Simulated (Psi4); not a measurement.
**CH3NO (formamide): revPBE/def2-TZVP**

Aim: the vertical ionisation energy of CH3NO (formamide) at revPBE/def2-TZVP, from 2 runs. 

The calculation is run with Psi4 1.11.

## Step 1: Starting point

CH3NO: 6 atoms, total charge 0, spin state singlet. As SMILES, `NC=O`. The coordinates come from a PBE0-D4/def2-TZVP relaxation. This is one conformer, not always the lowest.

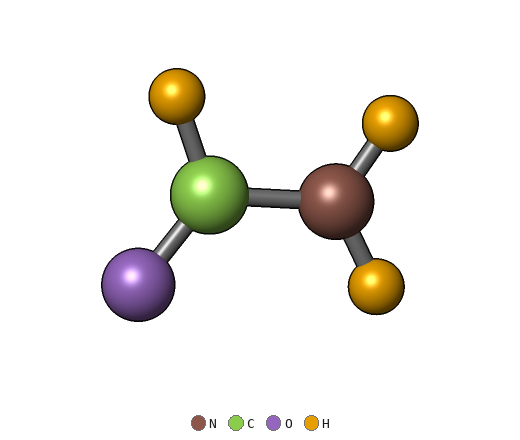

The structure, seen from a chosen angle (nitrogen brown, carbon green, oxygen purple, hydrogen amber).

## Step 2: Energy and gradient at revPBE/def2-TZVP

job.json reads:

```json
{
 "schema_name": "qcschema_input",
 "schema_version": 1,
 "molecule": {
  "schema_name": "qcschema_molecule",
  "schema_version": 2,
  "symbols": ["N", "C", "O", "H", "H", "H"],
  "geometry": [0.25647363, -1.11690373, -0.6292977, -0.25369573, 1.06132688, 0.60036599, -2.32037581, 1.70579908, 1.31249038, -1.16070758, -2.32774574, -1.00442723, 2.01966369, -1.54874394, -1.17633562, 1.4586607, 2.22626745, 0.89722307],
  "molecular_charge": 0,
  "molecular_multiplicity": 1,
  "fix_symmetry": "c1",
  "fix_com": true,
  "fix_orientation": true
 },
 "driver": "gradient",
 "model": {
  "method": "revpbe",
  "basis": "def2-TZVP"
 },
 "keywords": {
  "reference": "rks",
  "puream": true,
  "e_convergence": 1e-09,
  "d_convergence": 1e-08,
  "scf_type": "pk",
  "dft_radial_points": 99,
  "dft_spherical_points": 590,
  "scf_properties": ["WIBERG_LOWDIN_INDICES", "MAYER_INDICES", "LOWDIN_CHARGES"]
 }
}
```

Started as:

```
$ psi4 --qcschema job.json -n 1 --memory 1600MB
```

stdout:

```text
[...]
  Running in c1 symmetry.
[...]
  Nuclear repulsion =   71.534479097499300
[...]
  Multiplicity = 1
[...]
  Nalpha       = 12
  Nbeta        = 12
[...]
    Number of basis functions: 111
[...]
   @RKS iter   1:  -169.57232169319406   -6.07820e-02   8.38857e-03 DIIS/ADIIS
[...]
   @RKS iter  12:  -169.92113405961820   -1.02318e-12   1.47261e-09 DIIS
[...]
    Orbital Energies [Eh]
    ---------------------
    Doubly Occupied:
       1A    -18.731037     2A    -14.026604     3A     -9.984169
       4A     -0.955763     5A     -0.840194     6A     -0.572724
       7A     -0.511247     8A     -0.433141     9A     -0.366630
      10A     -0.364812    11A     -0.244505    12A     -0.215937
[...]
  @RKS Final Energy:  -169.92113405961820
   => Energetics <=
    Nuclear Repulsion Energy =             71.5344790974993003
    One-Electron Energy =                -372.5427764880400900
    Two-Electron Energy =                 153.1095183927118057
    DFT Exchange-Correlation Energy =     -22.0223550617892059
    Empirical Dispersion Energy =           0.0000000000000000
    VV10 Nonlocal Energy =                  0.0000000000000000
    Total Energy =                       -169.9211340596181969
[...]
 Multipole Moments:
 ------------------------------------------------------------------------------------
     Multipole            Electronic (a.u.)      Nuclear  (a.u.)        Total (a.u.)
 ------------------------------------------------------------------------------------
 L = 1.  Multiply by 2.5417464519 to convert [e a0] to [Debye]
 Dipole X            :         17.0318222          -15.9722486            1.0595736
 Dipole Y            :        -11.3928702           10.5458056           -0.8470647
 Dipole Z            :         -9.0488344            8.4134953           -0.6353391
 Magnitude           :                                                    1.4979554
[...]
  -Total Gradient:
     Atom            X                  Y                   Z
    ------   -----------------  -----------------  -----------------
       1       -0.002470063187     0.006220070085     0.003691434372
       2       -0.014993697153    -0.002082491834     0.001640081615
       3        0.026062056855    -0.008842745862    -0.009355255084
       4        0.005513248460     0.005505127941     0.001873718871
       5       -0.007798040345     0.002517748228     0.002734204152
       6       -0.006307810063    -0.003319590820    -0.000586191743
[...]
```

The result, in JSON:

```text
{
 "driver": "gradient",
 "model": {
  "method": "revpbe",
  "basis": "def2-TZVP"
 },
 "success": true,
 "return_result": [-0.0024700631874720325, 0.006220070085491098, 0.0036914343721896822, -0.014993697152750618, -0.0020824918339655725, 0.001640081614521352, 0.02606205685517382, -0.008842745861577794, -0.009355255083775299, 0.005513248460338682, 0.005505127941269755, 0.0018737188710862829, -0.007798040345163071, 0.0025177482280114294, 0.0027342041524802685, -0.006307810062621516, -0.003319590820222318, -0.0005861917425023788],
 "properties": {
  "calcinfo_nbasis": 111,
  "calcinfo_nmo": 111,
  "calcinfo_nalpha": 12,
  "calcinfo_nbeta": 12,
  "calcinfo_natom": 6,
  "nuclear_repulsion_energy": 71.5344790974993,
  "return_energy": -169.9211340596182,
  "return_gradient": [-0.0024700631874720325, 0.006220070085491098, 0.0036914343721896822, -0.014993697152750618, -0.0020824918339655725, 0.001640081614521352, 0.02606205685517382, -0.008842745861577794, -0.009355255083775299, 0.005513248460338682, 0.005505127941269755, 0.0018737188710862829, -0.007798040345163071, 0.0025177482280114294, 0.0027342041524802685, -0.006307810062621516, -0.003319590820222318, -0.0005861917425023788],
  "scf_one_electron_energy": -372.5427764880401,
  "scf_two_electron_energy": 153.1095183927118,
  "scf_xc_energy": -22.022355061789206,
  "scf_dipole_moment": [1.0595736054670404, -0.8470646520667096, -0.6353390565837191],
  "scf_total_energy": -169.9211340596182,
  "scf_total_gradient": [-0.0024700631874720325, 0.006220070085491098, 0.0036914343721896822, -0.014993697152750618, -0.0020824918339655725, 0.001640081614521352, 0.02606205685517382, -0.008842745861577794, -0.009355255083775299, 0.005513248460338682, 0.005505127941269755, 0.0018737188710862829, -0.007798040345163071, 0.0025177482280114294, 0.0027342041524802685, -0.006307810062621516, -0.003319590820222318, -0.0005861917425023788],
  "scf_iterations": 12
 }
}
```

Wall time 37 s (1 thread of Intel Xeon at 2.70GHz, shared host); peak memory 0.63 GiB.

## Step 3: The doublet cation: a single-point energy at U-revPBE/def2-TZVP

run.py reads:

```python
import psi4

psi4.set_memory('1600 MB')
psi4.set_num_threads(1)
psi4.set_output_file('output.dat', False)

molecule = psi4.geometry("""
1 2
N
C 1 1.350909
O 2 1.205971 1 124.96241
H 1 1.006169 2 119.30457 3 0.02425
H 1 1.003286 4 119.41821 2 -179.94362
H 2 1.107154 3 122.7117 1 -179.99562
symmetry c1
no_reorient
no_com
""")

options = {'basis': 'def2-TZVP', 'reference': 'uks', 'puream': True, 'e_convergence': 1e-09, 'd_convergence': 1e-08, 'scf_type': 'pk', 'dft_radial_points': 99, 'dft_spherical_points': 590, 'maxiter': 100}
psi4.set_options(options)

result = psi4.energy("revpbe")
print('E =', round(result, 9))
```

Started as:

```
$ python run.py
```

output.dat:

```text
[...]
  Running in c1 symmetry.
[...]
  Nuclear repulsion =   71.534475721121837
[...]
  Multiplicity = 2
[...]
  Nalpha       = 12
  Nbeta        = 11
[...]
    Number of basis functions: 111
[...]
   @UKS iter   1:  -169.35123153202238    1.60308e-01   6.47284e-03 ADIIS/DIIS
[...]
   @UKS iter  16:  -169.54964959505801   -6.97753e-11   7.79854e-09 DIIS
[...]
   @S^2 Observed:                7.536931178E-01
[...]
    Orbital Energies [Eh]
    ---------------------
    Alpha Occupied:
       1A    -19.154425     2A    -14.318123     3A    -10.302192
       4A     -1.340058     5A     -1.132051     6A     -0.868418
       7A     -0.805354     8A     -0.755741     9A     -0.705311
      10A     -0.694015    11A     -0.614694    12A     -0.546780
    Alpha Virtual:
      13A     -0.320495    14A     -0.198757    15A     -0.179090
      16A     -0.130927    17A     -0.118398    18A     -0.049001
      19A     -0.032798    20A     -0.010503    21A      0.031556
      22A      0.073253    23A      0.107814    24A      0.119148
      25A      0.132031    26A      0.167375    27A      0.225416
[...]
  @UKS Final Energy:  -169.54964959505801
   => Energetics <=
    Nuclear Repulsion Energy =             71.5344757211218365
    One-Electron Energy =                -364.8234026853597811
    Two-Electron Energy =                 145.4147350001862264
    DFT Exchange-Correlation Energy =     -21.6754576310063207
    Empirical Dispersion Energy =           0.0000000000000000
    VV10 Nonlocal Energy =                  0.0000000000000000
    Total Energy =                       -169.5496495950580140
[...]
 Multipole Moments:
 ------------------------------------------------------------------------------------
     Multipole            Electronic (a.u.)      Nuclear  (a.u.)        Total (a.u.)
 ------------------------------------------------------------------------------------
 L = 1.  Multiply by 2.5417464519 to convert [e a0] to [Debye]
 Dipole X            :          0.0004227           -0.0006971           -0.0002744
 Dipole Y            :         -0.9611988            1.8615919            0.9003930
 Dipole Z            :          1.5387711           -2.3822423           -0.8434712
 Magnitude           :                                                    1.2337549
[...]
```

Standard output:

```text
E = -169.549649595
```

Run time: 40 s. Hardware: 1 thread of Intel Xeon at 2.70GHz, shared host; peak memory 0.63 GiB.

## Step 4: Results

At revPBE/def2-TZVP:

```
                                          quantity          value
                       singlet CH3NO: total energy  -169.92113 Eh
                      singlet CH3NO: dipole moment         3.81 D
                        singlet CH3NO: HOMO energy       -5.88 eV
                        singlet CH3NO: LUMO energy       -0.43 eV
                      singlet CH3NO: HOMO–LUMO gap        5.44 eV
           singlet CH3NO: largest force on an atom     1.495 eV/Å
                      doublet cation: total energy  -169.54965 Eh
doublet cation: HOMO energy (highest over α and β)      -14.68 eV
 doublet cation: LUMO energy (lowest over α and β)      -14.31 eV
                              doublet cation: ⟨S²⟩          0.754
vertical ionisation energy (to the doublet cation)      10.109 eV
```

What this shows: Removing an electron at fixed nuclei costs 10.11 eV (233 kcal/mol). The largest force (singlet CH3NO) is 1.49 eV/Å: the shape isn't a stationary point for this species at this level. −ε(HOMO) before ionisation, 5.88 eV, is 4.23 eV below this ionisation energy.
